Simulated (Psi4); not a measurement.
# C2HF3 (trifluoroethylene) at HSE06/def2-SVPD

What is the vertical ionisation energy of C2HF3 (trifluoroethylene) at HSE06/def2-SVPD? 

The calculation is run with Psi4 1.11.

1 further run of the same task is left out (set aside as unsound or not needed).

### Step 1. Starting point

C2HF3: 6 atoms, total charge 0, spin state singlet. As SMILES, `FC=C(F)F`. The coordinates come from a PBE0-D4/def2-TZVP relaxation.

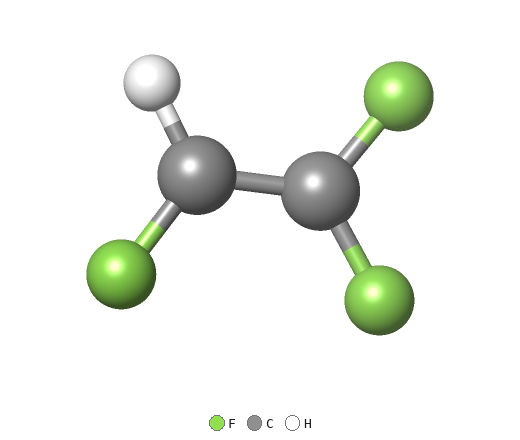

Viewed from a chosen angle; fluorine green, carbon grey, hydrogen white.

### Step 2. Energy and gradient at HSE06/def2-SVPD

File input.json:

```json
{
 "schema_name": "qcschema_input",
 "schema_version": 1,
 "molecule": {
  "schema_name": "qcschema_molecule",
  "schema_version": 2,
  "symbols": ["F", "C", "C", "F", "F", "H"],
  "geometry": [-1.67429735, -1.46567158, 2.4791317, -0.66764024, 0.34317426, 1.04615238, 0.64760914, -0.22922378, -0.99512978, 1.09188375, -2.52108362, -1.80525537, 1.67335248, 1.48721446, -2.46250211, -0.99135032, 2.26464779, 1.6504868],
  "molecular_charge": 0,
  "molecular_multiplicity": 1,
  "fix_symmetry": "c1"
 },
 "driver": "gradient",
 "model": {
  "method": "hse06",
  "basis": "def2-SVPD"
 },
 "keywords": {
  "reference": "rks",
  "puream": true,
  "e_convergence": 1e-09,
  "d_convergence": 1e-08,
  "scf_type": "pk",
  "dft_radial_points": 99,
  "dft_spherical_points": 590
 }
}
```

Command:

```sh
$ psi4 --qcschema input.json -n 1 --memory 1600MB
```

stdout:

```text
[...]
  Running in c1 symmetry.
[...]
  Nuclear repulsion =  173.973934946271527
[...]
  Multiplicity = 1
[...]
  Nalpha       = 20
  Nbeta        = 20
[...]
    Number of basis functions: 117
[...]
   @RKS iter   1:  -375.59999848643167   -7.29361e-02   3.85457e-03 DIIS/ADIIS
[...]
   @RKS iter  12:  -375.68792315819235   -1.81899e-12   1.38870e-09 DIIS
[...]
    Orbital Energies [Eh]
    ---------------------
    Doubly Occupied:
       1A    -24.831320     2A    -24.830952     3A    -24.805130
       4A    -10.407945     5A    -10.324104     6A     -1.319071
       7A     -1.258685     8A     -1.250078     9A     -0.805406
      10A     -0.668605    11A     -0.616782    12A     -0.597028
      13A     -0.558551    14A     -0.536419    15A     -0.487304
      16A     -0.483071    17A     -0.476660    18A     -0.455900
      19A     -0.411021    20A     -0.269701
[...]
  @RKS Final Energy:  -375.68792315819235
   => Energetics <=
    Nuclear Repulsion Energy =            173.9739349462715268
    One-Electron Energy =                -865.0987807066381947
    Two-Electron Energy =                 348.0394718686558235
    DFT Exchange-Correlation Energy =     -32.6025492664814251
    Empirical Dispersion Energy =           0.0000000000000000
    VV10 Nonlocal Energy =                  0.0000000000000000
    Total Energy =                       -375.6879231581923477
[...]
 Multipole Moments:
 ------------------------------------------------------------------------------------
     Multipole            Electronic (a.u.)      Nuclear  (a.u.)        Total (a.u.)
 ------------------------------------------------------------------------------------
 L = 1.  Multiply by 2.5417464519 to convert [e a0] to [Debye]
 Dipole X            :          0.7509519           -0.7984015           -0.0474496
 Dipole Y            :         -1.3462625            1.8358430            0.4895805
 Dipole Z            :         -1.2239352            1.3244476            0.1005124
 Magnitude           :                                                    0.5020392
[...]
  -Total Gradient:
     Atom            X                  Y                   Z
    ------   -----------------  -----------------  -----------------
       1        0.000317589564     0.000472561857    -0.000459941290
       2        0.004239308816     0.003123573325    -0.006275116586
       3       -0.004647923202     0.001752548685     0.007185242066
       4       -0.000107134802     0.001216084643     0.000233105657
       5       -0.000620443537    -0.001075269783     0.000890759617
       6        0.000817262325    -0.005492950020    -0.001572210618
[...]
```

The result, in JSON:

```text
{
 "driver": "gradient",
 "model": {
  "method": "hse06",
  "basis": "def2-SVPD"
 },
 "success": true,
 "return_result": [0.0003175895637527598, 0.0004725618568512113, -0.0004599412904124911, 0.004239308816170795, 0.003123573324746512, -0.006275116585644586, -0.004647923201870477, 0.0017525486846493741, 0.007185242066489975, -0.00010713480225606198, 0.0012160846429636885, 0.0002331056566578088, -0.0006204435374188022, -0.0010752697830172242, 0.0008907596165032561, 0.0008172623248098865, -0.005492950020052734, -0.001572210617771505],
 "properties": {
  "calcinfo_nbasis": 117,
  "calcinfo_nmo": 117,
  "calcinfo_nalpha": 20,
  "calcinfo_nbeta": 20,
  "calcinfo_natom": 6,
  "nuclear_repulsion_energy": 173.97393494627153,
  "return_energy": -375.68792315819235,
  "return_gradient": [0.0003175895637527598, 0.0004725618568512113, -0.0004599412904124911, 0.004239308816170795, 0.003123573324746512, -0.006275116585644586, -0.004647923201870477, 0.0017525486846493741, 0.007185242066489975, -0.00010713480225606198, 0.0012160846429636885, 0.0002331056566578088, -0.0006204435374188022, -0.0010752697830172242, 0.0008907596165032561, 0.0008172623248098865, -0.005492950020052734, -0.001572210617771505],
  "scf_one_electron_energy": -865.0987807066382,
  "scf_two_electron_energy": 348.0394718686558,
  "scf_xc_energy": -32.602549266481425,
  "scf_dipole_moment": [-0.047449588081870386, 0.4895805312873569, 0.10051243629851259],
  "scf_total_energy": -375.68792315819235,
  "scf_total_gradient": [0.0003175895637527598, 0.0004725618568512113, -0.0004599412904124911, 0.004239308816170795, 0.003123573324746512, -0.006275116585644586, -0.004647923201870477, 0.0017525486846493741, 0.007185242066489975, -0.00010713480225606198, 0.0012160846429636885, 0.0002331056566578088, -0.0006204435374188022, -0.0010752697830172242, 0.0008907596165032561, 0.0008172623248098865, -0.005492950020052734, -0.001572210617771505],
  "scf_iterations": 12
 }
}
```

Wall time 83 s (1 thread of Intel Xeon Platinum 8259CL at 2.50GHz (Skylake/Cascade Lake), shared host); peak memory 0.87 GiB.

### Step 3. The doublet cation at the same level

File c2hf3.xyz:

```xyz
6
C2HF3
F     -0.886000    -0.775600     1.311900
C     -0.353300     0.181600     0.553600
C      0.342700    -0.121300    -0.526600
F      0.577800    -1.334100    -0.955300
F      0.885500     0.787000    -1.303100
H     -0.524600     1.198400     0.873400
```

File c2hf3.py:

```python
import psi4

psi4.set_memory(1600000000)
psi4.set_num_threads(1)
psi4.set_output_file('output.dat', False)

with open('c2hf3.xyz') as f:
    atoms = ''.join(f.readlines()[2:])
mol = psi4.geometry('1 2\n' + atoms + 'symmetry c1')

psi4.set_options({
    'basis': 'def2-SVPD',
    'reference': 'uks',
    'puream': True,
    'e_convergence': 1e-09,
    'd_convergence': 1e-08,
    'scf_type': 'pk',
    'dft_radial_points': 99,
    'dft_spherical_points': 590,
    'maxiter': 200,
})

energy_value, wavefunction = psi4.gradient('hse06', return_wfn=True)
psi4.oeprop(wavefunction, 'LOWDIN_CHARGES', 'WIBERG_LOWDIN_INDICES', 'DIPOLE')
print('gradient / Eh bohr^-1')
print(energy_value.np.round(6))
print(f'energy = {wavefunction.energy():.10f} Eh')
for k, v in sorted(psi4.core.scalar_variables().items()):
    print(f'{k:45s} {v:18.10f}')
```

Command:

```sh
$ python c2hf3.py
```

output.dat (excerpt; [...] marks lines left out):

```text
[...]
  Running in c1 symmetry.
[...]
  Nuclear repulsion =  173.973934715587177
[...]
  Multiplicity = 2
[...]
  Nalpha       = 20
  Nbeta        = 19
[...]
    Number of basis functions: 117
[...]
   @UKS iter   1:  -375.27356274437096    2.53500e-01   2.54106e-03 DIIS/ADIIS
[...]
   @UKS iter  13:  -375.30571646838808   -5.85487e-12   5.97775e-09 DIIS
[...]
   @S^2 Observed:                7.520407426E-01
[...]
  @UKS Final Energy:  -375.30571646838808
   => Energetics <=
    Nuclear Repulsion Energy =            173.9739347155871769
    One-Electron Energy =                -853.3357436915255221
    Two-Electron Energy =                 336.3328413627729674
    DFT Exchange-Correlation Energy =     -32.2767488552226638
    Empirical Dispersion Energy =           0.0000000000000000
    VV10 Nonlocal Energy =                  0.0000000000000000
    Total Energy =                       -375.3057164683880842
[...]
  -Total Gradient:
     Atom            X                  Y                   Z
    ------   -----------------  -----------------  -----------------
       1       -0.026680919229    -0.039404516194     0.038465956300
       2        0.074417609029     0.021090954809    -0.112393632132
       3       -0.090321476884     0.045711244842     0.140522302039
       4        0.014246199487    -0.044798519761    -0.024324996518
       5        0.026296657501     0.029197870090    -0.038465616215
       6        0.002039528201    -0.011804612606    -0.003800740549
[...]
 Multipole Moments:
 ------------------------------------------------------------------------------------
     Multipole            Electronic (a.u.)      Nuclear  (a.u.)        Total (a.u.)
 ------------------------------------------------------------------------------------
 L = 1.  Multiply by 2.5417464519 to convert [e a0] to [Debye]
 Dipole X            :          0.5156762           -0.7984015           -0.2827253
 Dipole Y            :         -0.9336872            1.8358430            0.9021559
 Dipole Z            :         -0.8409562            1.3244476            0.4834914
 Magnitude           :                                                    1.0618770
[...]
```

On the terminal:

```text
gradient / Eh bohr^-1
[[-0.026681 -0.039405  0.038466]
 [ 0.074418  0.021091 -0.112394]
 [-0.090321  0.045711  0.140522]
 [ 0.014246 -0.044799 -0.024325]
 [ 0.026297  0.029198 -0.038466]
 [ 0.00204  -0.011805 -0.003801]]
energy = -375.3057164684 Eh
CURRENT ENERGY                                   -375.3057164684
CURRENT REFERENCE ENERGY                         -375.3057164684
DD SOLVATION ENERGY                                 0.0000000000
DFT FUNCTIONAL TOTAL ENERGY                      -375.3057164684
DFT TOTAL ENERGY                                 -375.3057164684
DFT VV10 ENERGY                                     0.0000000000
DFT XC ENERGY                                     -32.2767488552
GRID ELECTRONS ALPHA                               19.9999998761
GRID ELECTRONS BETA                                18.9999998518
GRID ELECTRONS TOTAL                               38.9999997280
NUCLEAR REPULSION ENERGY                          173.9739347156
ONE-ELECTRON ENERGY                              -853.3357436915
PCM POLARIZATION ENERGY                             0.0000000000
PE ENERGY                                           0.0000000000
SCF ITERATION ENERGY                             -375.3057164684
SCF ITERATIONS                                     13.0000000000
SCF TOTAL ENERGY                                 -375.3057164684
TWO-ELECTRON ENERGY                               336.3328413628
XC GRID RADIAL POINTS                              99.0000000000
XC GRID SPHERICAL POINTS                          590.0000000000
XC GRID TOTAL POINTS                           337940.0000000000
```

Run time: 1.9 min. Hardware: 1 thread of Intel Xeon Platinum 8259CL at 2.50GHz (Skylake/Cascade Lake), shared host; peak memory 0.87 GiB.

### Step 4. Summary of results

At HSE06/def2-SVPD:

| quantity | value |
| --- | --- |
| singlet C2HF3: total energy | -375.68792 Eh |
| singlet C2HF3: dipole moment | 1.28 D |
| singlet C2HF3: HOMO energy | -7.34 eV |
| singlet C2HF3: LUMO energy | -0.03 eV |
| singlet C2HF3: HOMO–LUMO gap | 7.31 eV |
| singlet C2HF3: largest force on an atom | 0.449 eV/Å |
| doublet cation: total energy | -375.30572 Eh |
| doublet cation: HOMO energy (highest over α and β) | -16.40 eV |
| doublet cation: LUMO energy (lowest over α and β) | -13.45 eV |
| doublet cation: ⟨S²⟩ | 0.752 |
| doublet cation: largest force on an atom | 8.906 eV/Å |
| vertical ionisation energy (to the doublet cation) | 10.400 eV |

What this shows: The vertical ionisation energy comes to 10.40 eV (240 kcal/mol). The largest force (singlet C2HF3) is 0.45 eV/Å: the shape isn't a stationary point for this species at this level. −ε(HOMO) before ionisation, 7.34 eV, is 3.06 eV below this ionisation energy.
